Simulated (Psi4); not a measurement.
Excited-state calculation, with input and output: PO₂ (charge +1) (part 1 of 2)

The run: excited-state calculation of PO₂, charge +1, SMILES O=[P+]=O. Method and program: EOM-CCSD/6-31+G*, RHF (Psi4 1.11).

The geometry comes from this level: GFN2-xTB.

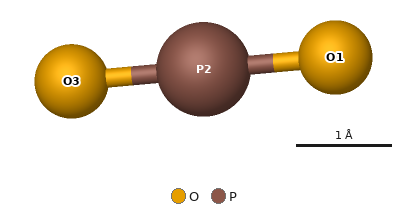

**Figure 1.** The structure as given in the input (ball-and-stick view, seen at a tilt; atoms are numbered from 1 in the order of the input).

Input (o2p.in)
```
memory 1600 MB

molecule {
  1 1
  O      0.792290     1.025900     0.548180
  P      0.000230    -0.000210     0.000340
  O     -0.792520    -1.025690    -0.548520
  units angstrom
  symmetry c1
}

set {
  basis           6-31+G*
  reference       rhf
  scf_type        pk
  roots_per_irrep [1]
  df_scf_guess    false
}

e_tot, wfn = properties("eom-ccsd", properties=['oscillator_strength'], return_wfn=True)
print_variables()
```

Machine: 1 thread of Intel Xeon (Granite Rapids), 128 GiB of memory available, shared host.

Run as:
```bash
psi4 o2p.in o2p.out -n 1
```

What the program printed
```
Psi4 1.11 release

   => Loading Basis Set <=

    Name: 6-31+G*
    Role: ORBITAL
    Keyword: BASIS

         ---------------------------------------------------------
                                   SCF
                              RHF Reference
                        1 Threads,   1525 MiB Core
         ---------------------------------------------------------

  ==> Geometry <==

    Molecular point group: c1
    Full point group: Cs

    Geometry (in Angstrom), charge = 1, multiplicity = 1:

       Center              X                  Y                   Z               Mass
    ------------   -----------------  -----------------  -----------------  -----------------
         O           -0.933131373916     1.053512477720    -0.000000000000    15.994914619570
         P           -0.000310596628    -0.000164341214    -0.000000000000    30.973761998420
         O            0.933732836709    -1.053194234968     0.000000000000    15.994914619570

  Running in c1 symmetry.

  Rotational constants: A = 2371723.91291  B =      0.26603  C =      0.26603 [cm^-1]
  Rotational constants: A = 71102494154.91206  B =   7975.42711  C =   7975.42622 [MHz]
  Nuclear repulsion =  102.269076955648416

  Charge       = 1
  Multiplicity = 1
  Electrons    = 30
  Nalpha       = 15
  Nbeta        = 15

  ==> Algorithm <==

  SCF Algorithm Type is PK.
  DIIS enabled.
  MOM disabled.
  Fractional occupation disabled.
  Guess Type is SAD.
  Energy threshold   = 1.00e-10
  Density threshold  = 1.00e-10
  Integral threshold = 1.00e-12

  ==> Primary Basis <==

  Basis Set: 6-31+G*
    Blend: 6-31+G*
    Number of shells: 26
    Number of basis functions: 61
    Number of Cartesian functions: 61
    Spherical Harmonics?: false
    Max angular momentum: 2

  ==> Integral Setup <==

  Using in-core PK algorithm.
   Calculation information:
      Number of atoms:                   3
      Number of AO shells:              26
      Number of primitives:             63
      Number of atomic orbitals:        61
      Number of basis functions:        61

      Integral cutoff                 1.00e-12
      Number of threads:                 1

  Performing in-core PK
  Using 3577772 doubles for integral storage.
  We computed 60048 shell quartets total.
  Whereas there are 61776 unique shell quartets.

  ==> DiskJK: Disk-Based J/K Matrices <==

    J tasked:                  Yes
    K tasked:                  Yes
    wK tasked:                  No
    Memory [MiB]:             1144
    Schwarz Cutoff:          1E-12

  Minimum eigenvalue in the overlap matrix is 6.9179065978E-04.
  Reciprocal condition number of the overlap matrix is 9.4910573762E-05.
    Using symmetric orthogonalization.

  ==> Pre-Iterations <==

  SCF Guess: Superposition of Atomic Densities via on-the-fly atomic UHF (no occupation information).

   -------------------------
    Irrep   Nso     Nmo
   -------------------------
     A         61      61
   -------------------------
    Total      61      61
   -------------------------

  ==> Iterations <==

                        Total Energy        Delta E     RMS |[F,P]|

   @RHF iter SAD:  -489.91493744264579   -4.89915e+02   0.00000e+00
   @RHF iter   1:  -489.85710526777984    5.78322e-02   1.00382e-02 DIIS/ADIIS
   @RHF iter   2:  -489.92119006038160   -6.40848e-02   8.74322e-03 DIIS/ADIIS
   @RHF iter   3:  -490.02864122982976   -1.07451e-01   6.48502e-04 DIIS/ADIIS
   @RHF iter   4:  -490.02933252979221   -6.91300e-04   1.10674e-04 DIIS/ADIIS
   @RHF iter   5:  -490.02937409234733   -4.15626e-05   2.91773e-05 DIIS
   @RHF iter   6:  -490.02937919928303   -5.10694e-06   8.77466e-06 DIIS
   @RHF iter   7:  -490.02937968632591   -4.87043e-07   4.31863e-06 DIIS
   @RHF iter   8:  -490.02937972636857   -4.00427e-08   1.36518e-06 DIIS
   @RHF iter   9:  -490.02937973109749   -4.72892e-09   8.86307e-08 DIIS
   @RHF iter  10:  -490.02937973112512   -2.76259e-11   8.58205e-09 DIIS
   @RHF iter  11:  -490.02937973112591   -7.95808e-13   3.51672e-09 DIIS
   @RHF iter  12:  -490.02937973112648   -5.68434e-13   1.41934e-09 DIIS
   @RHF iter  13:  -490.02937973112643    5.68434e-14   1.85518e-10 DIIS
   @RHF iter  14:  -490.02937973112569    7.38964e-13   6.88073e-11 DIIS
  Energy and wave function converged.

  ==> Post-Iterations <==

    Orbital Energies [Eh]
    ---------------------

    Doubly Occupied:

       1A    -80.471993     2A    -20.976802     3A    -20.976778
       4A     -8.009921     5A     -5.905718     6A     -5.905718
       7A     -5.905562     8A     -1.771606     9A     -1.718357
      10A     -1.060963    11A     -0.950058    12A     -0.945297
      13A     -0.945297    14A     -0.868547    15A     -0.868547

    Virtual:

      16A     -0.308739    17A     -0.203903    18A     -0.203903
      19A     -0.078535    20A     -0.070734    21A     -0.070734
      22A     -0.064013    23A      0.060276    24A      0.077649
      25A      0.077649    26A      0.105291    27A      0.146426
      28A      0.146426    29A      0.165089    30A      0.182479
      31A      0.306953    32A      0.306953    33A      0.390604
      34A      0.468901    35A      0.468901    36A      0.473308
      37A      0.616311    38A      0.616312    39A      0.734088
      40A      0.939990    41A      1.140671    42A      1.140671
      43A      1.213296    44A      1.213296    45A      1.283823
      46A      1.343606    47A      1.582462    48A      1.607596
      49A      1.720744    50A      1.720744    51A      1.788295
      52A      1.788295    53A      1.867925    54A      1.867926
      55A      2.329546    56A      2.329546    57A      2.928061
      58A      3.079670    59A      3.504966    60A      4.119441
      61A      4.223210

    Final Occupation by Irrep:
              A
    DOCC [    15 ]
    NA   [    15 ]
    NB   [    15 ]

  @RHF Final Energy:  -490.02937973112569

   => Energetics <=

    Nuclear Repulsion Energy =            102.2690769556484156
    One-Electron Energy =                -870.0345882034059741
    Two-Electron Energy =                 277.7361315166318718
    Total Energy =                       -490.0293797311256867

Computation Completed

Properties will be evaluated at   0.000000,   0.000000,   0.000000 [a0]

Properties computed using the SCF density matrix

 Multipole Moments:

 ------------------------------------------------------------------------------------
     Multipole            Electronic (a.u.)      Nuclear  (a.u.)        Total (a.u.)
 ------------------------------------------------------------------------------------

 L = 1.  Multiply by 2.5417464519 to convert [e a0] to [Debye]
 Dipole X            :         -0.0017245            0.0002887           -0.0014358
 Dipole Y            :         -0.0009449            0.0001527           -0.0007921
 Dipole Z            :          0.0000000            0.0000000            0.0000000
 Magnitude           :                                                    0.0016399

 ------------------------------------------------------------------------------------

	total time  =          1 seconds =       0.02 minutes
 MINTS: Wrapper to libmints.

   Calculation information:
      Number of threads:                 1
      Number of atoms:                   3
      Number of AO shells:              26
      Number of SO shells:              26
      Number of primitives:             63
      Number of atomic orbitals:        61
      Number of basis functions:        61

      Number of irreps:                  1
      Integral cutoff                 1.00e-12
      Number of functions per irrep: [  61 ]

 OEINTS: Overlap, kinetic, potential, dipole, and quadrupole integrals
         stored in file 35.

      Computing two-electron integrals...done
      Computed 905295 non-zero two-electron integrals.
        Stored in file 33.

	Wfn Parameters:
	--------------------
	Wavefunction         = EOM_CCSD
	Number of irreps     = 1
	Number of MOs        = 61
	Number of active MOs = 61
	AO-Basis             = NONE
	Semicanonical        = false
	Reference            = RHF
	Print Level          = 1

	IRREP	# MOs	# FZDC	# DOCC	# SOCC	# VIRT	# FZVR
	-----	-----	------	------	------	------	------
	 A	   61	    0	    15	    0	    46	    0
	Transforming integrals...
	IWL integrals will be deleted.
	(OO|OO)...
	Presorting SO-basis two-electron integrals.
	Sorting File: SO Ints (nn|nn) nbuckets = 1
	Constructing frozen core operators
	Starting first half-transformation.
	Sorting half-transformed integrals.
	First half integral transformation complete.
	Starting second half-transformation.
	Two-electron integral transformation complete.
	(OO|OV)...
	Starting second half-transformation.
	Two-electron integral transformation complete.
	(OO|VV)...
	Starting second half-transformation.
	Two-electron integral transformation complete.
	(OV|OO)...
	Starting first half-transformation.
	Sorting half-transformed integrals.
	First half integral transformation complete.
	Starting second half-transformation.
	Two-electron integral transformation complete.
	(OV|OV)...
	Starting second half-transformation.
	Two-electron integral transformation complete.
	(OV|VV)...
	Starting second half-transformation.
	Two-electron integral transformation complete.
	(VV|OO)...
	Starting first half-transformation.
	Sorting half-transformed integrals.
	First half integral transformation complete.
	Starting second half-transformation.
	Two-electron integral transformation complete.
	(VV|OV)...
	Starting second half-transformation.
	Two-electron integral transformation complete.
	(VV|VV)...
	Starting second half-transformation.
	Two-electron integral transformation complete.
	Frozen core energy     =      0.00000000000000

	Size of irrep 0 of <ab|cd> integrals:      4.477 (MW) /     35.820 (MB)
	Total:                                     4.477 (MW) /     35.820 (MB)

	Size of irrep 0 of <ia|bc> integrals:      1.460 (MW) /     11.680 (MB)
	Total:                                     1.460 (MW) /     11.680 (MB)

	Size of irrep 0 of tijab amplitudes:       0.476 (MW) /      3.809 (MB)
	Total:                                     0.476 (MW) /      3.809 (MB)

	Nuclear Rep. energy          =    102.26907695564842
	SCF energy                   =   -490.02937973112569
	One-electron energy          =   -870.03458819714433
	Two-electron energy          =    277.73613151037034
	Reference energy             =   -490.02937973112557

	total time  =          1 seconds =       0.02 minutes
            **************************
            *                        *
            *        CCENERGY        *
            *                        *
            **************************

    Nuclear Rep. energy (wfn)     =  102.269076955648416
    SCF energy          (wfn)     = -490.029379731125687
    Reference energy    (file100) = -490.029379731125573

    Input parameters:
    -----------------
    Wave function   =     EOM_CCSD
    Reference wfn   =     RHF
    Brueckner       =     No
    Memory (Mbytes) =     1600.0
    Maxiter         =     50
    R_Convergence   =     1.0e-07
    E_Convergence   =     1.0e-08
    Restart         =     Yes
    DIIS            =     Yes
    AO Basis        =     NONE
    ABCD            =     NEW
    Cache Level     =     2
    Cache Type      =     LOW
    Print Level     =     1
    Num. of threads =     1
    # Amps to Print =     10
    Print MP2 Amps? =     No
    Analyze T2 Amps =     No
    Print Pair Ener =     No
    Local CC        =     No
    SCS-MP2         =     False
    SCSN-MP2        =     False
    SCS-CCSD        =     False

MP2 correlation energy -0.5083944720531126
                Solving CC Amplitude Equations
                ------------------------------
  Iter             Energy              RMS        T1Diag      D1Diag    New D1Diag    D2Diag
  ----     ---------------------    ---------   ----------  ----------  ----------   --------
     0        -0.508394472053113    0.000e+00    0.000000    0.000000    0.000000    0.157586
     1        -0.470298332515166    1.151e-01    0.017400    0.054927    0.054927    0.137826
     2        -0.491913424400027    5.591e-02    0.014978    0.047000    0.047000    0.154359
     3        -0.498510157689474    1.816e-02    0.018555    0.057667    0.057667    0.161856
     4        -0.498148057383285    3.758e-03    0.019102    0.059315    0.059315    0.163090
     5        -0.498152417530542    1.330e-03    0.019235    0.059481    0.059481    0.163461
     6        -0.498201835487056    4.308e-04    0.019292    0.059600    0.059600    0.163530
     7        -0.498182416184425    1.700e-04    0.019297    0.059548    0.059548    0.163492
     8        -0.498181219876127    4.930e-05    0.019298    0.059531    0.059531    0.163481
     9        -0.498183072165403    1.981e-05    0.019299    0.059526    0.059526    0.163481
    10        -0.498181521309359    7.455e-06    0.019299    0.059522    0.059522    0.163479
    11        -0.498182132152268    2.959e-06    0.019299    0.059521    0.059521    0.163479
    12        -0.498181928590314    1.256e-06    0.019299    0.059521    0.059521    0.163479
    13        -0.498181921561248    3.708e-07    0.019299    0.059521    0.059521    0.163479
    14        -0.498181939553663    1.361e-07    0.019299    0.059521    0.059521    0.163479
    15        -0.498181938538902    4.488e-08    0.019299    0.059521    0.059521    0.163479
    16        -0.498181937707927    1.233e-08    0.019299    0.059521    0.059521    0.163479

    Iterations converged.

    Largest TIA Amplitudes:
             12   1        -0.0571456354
             11   2        -0.0571454362
              9   0         0.0543680303
              9   3         0.0158577144
             12   4        -0.0106330257
             11   5        -0.0106329753
              9  14        -0.0099004030
             10  23        -0.0091999405
             12  16        -0.0089394836
             11  15        -0.0089394792

    Largest TIjAb Amplitudes:
     13  13   1   1        -0.0604075374
     14  14   2   2        -0.0604072271
     12  12   1   1        -0.0497833831
     11  11   2   2        -0.0497831725
     10  10   0   0        -0.0469388319
     13  14   1   2        -0.0443666453
     14  13   2   1        -0.0443666453
     10  13   0   1         0.0376503225
     13  10   1   0         0.0376503225
     10  14   0   2         0.0376502045

    SCF energy       (wfn)                    = -490.029379731125687
    Reference energy (file100)                = -490.029379731125573

    Opposite-spin MP2 correlation energy      =   -0.366364682568043
    Same-spin MP2 correlation energy          =   -0.142029789485069
    Singles MP2 correlation energy            =   -0.000000000000000
    MP2 correlation energy                    =   -0.508394472053113
      * MP2 total energy                      = -490.537774203178685

    Opposite-spin CCSD correlation energy     =   -0.382003754665850
    Same-spin CCSD correlation energy         =   -0.116178183042077
    Singles CCSD correlation energy           =    0.000000000000000
    CCSD correlation energy                   =   -0.498181937707927
      * CCSD total energy                     = -490.527561668833528

			**************************
			*                        *
			*         CCHBAR         *
			*                        *
			**************************

	**********************************************************
	*  CCEOM: An Equation of Motion Coupled Cluster Program  *
	**********************************************************

	Nuclear Rep. energy (wfn)     =  102.269076955648416
	SCF energy          (wfn)     = -490.029379731125687
	Reference energy    (file100) = -490.029379731125573
	CCSD energy         (file100) =   -0.498181937707927

	Input parameters:
	-----------------
	Reference wfn   =     RHF
	Reference EOM wfn=     RHF
	Memory (Mbytes) =  1600.0
	ABCD            =     NEW
	Cache Level     =    2
	Cache Type      =     LRU
	Num. of threads =     1
	Local CC        =     No
```

Cost: the Psi4 run behind this (3 atoms in its input) needed 21 s (wall time) on one thread of Intel Xeon 6975P-C (Granite Rapids). The machine was shared with other jobs.
